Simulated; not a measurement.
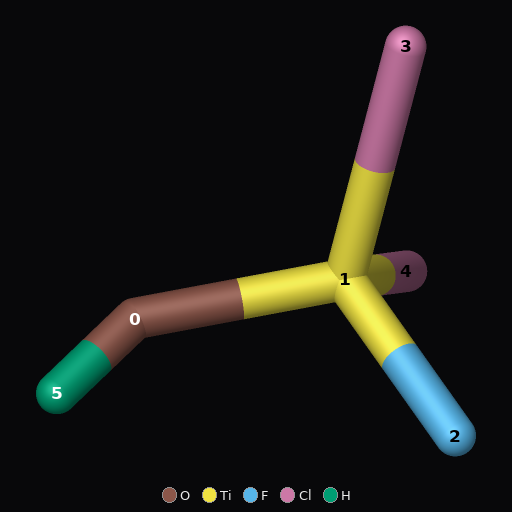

The structure as it stands in the input. Atoms are numbered from 0, in the order of the input.

The calculation was set up as follows.

```yaml
crystal:
  periodic: [false, false, false]
  atoms:
    - {symbol: O, position_ang: [-0.149679, 0.031021, 1.360604]}
    - {symbol: Ti, position_ang: [0.075699, -0.049217, -0.374098]}
    - {symbol: F, position_ang: [-0.953816, 1.128271, -1.136740]}
    - {symbol: Cl, position_ang: [-0.459888, -2.042873, -1.091926]}
    - {symbol: Cl, position_ang: [2.159149, 0.393048, -0.864468]}
    - {symbol: H, position_ang: [-0.629466, 0.475749, 2.060528]}
basis:
  gaussian: {orbitals: def2-SVP}
hamiltonian: {xc: {name: r2SCAN}, dispersion: d3bjatm}
md: {timestep: 1 fs, n_steps: 20, ensemble: nve, temperature: 500, initial_velocities: maxwell_boltzmann, seed: 313}
```

It was started with:

```sh
dft run in.yaml --threads 4 --pin off --events-out ev --progress --plain --max-ram 10444MiB
```

Output (its end):

```
mean field -52929.49083122 eV, -1945.1229111497 hartree, gradient 1.8e-5 eV, S^2 0.000000; 1 other end points of the search recorded, 0 dependent functions left out
the calculation of the forces begins
reference -52929.49087832 eV, -1945.1229128809 hartree; 37, 37 occupied and 63, 63 virtual orbitals, 1119 factors
md step    20: t =    20.00 fs  T =   204.0 K  F+E_penalty+E_count = -52929.53531224 eV  E_kin = 0.105500 eV  conserved = -52929.42981230 eV  (32 SCF iters)
Total energy: -52929.53535934 eV, -1945.1245475283 hartree
Atom 0 at    -0.242638    -0.135345     1.374175 Å, force     0.349782     0.408071    -0.673047 eV/Å
Atom 1 at     0.065314     0.024544    -0.371341 Å, force    -0.027187    -1.552745    -0.201747 eV/Å
Atom 2 at    -0.980704     1.178303    -1.145482 Å, force     0.144966    -0.013480     0.214919 eV/Å
Atom 3 at    -0.420447    -2.057738    -1.049000 Å, force     0.128943     0.838061     0.049401 eV/Å
Atom 4 at     2.190880     0.354293    -0.907975 Å, force    -0.400712     0.125167     0.233127 eV/Å
Atom 5 at    -0.657113     0.556388     1.899428 Å, force    -0.195792     0.194925     0.377346 eV/Å
Dipole moment:    -0.225287     0.405949     0.432059 e Å
```

The run converged.

The run behind this (6 atoms in its input) took 30 s of wall time on 4 threads of Intel Xeon 6975P-C. The host was shared with other jobs. The program was a development build.
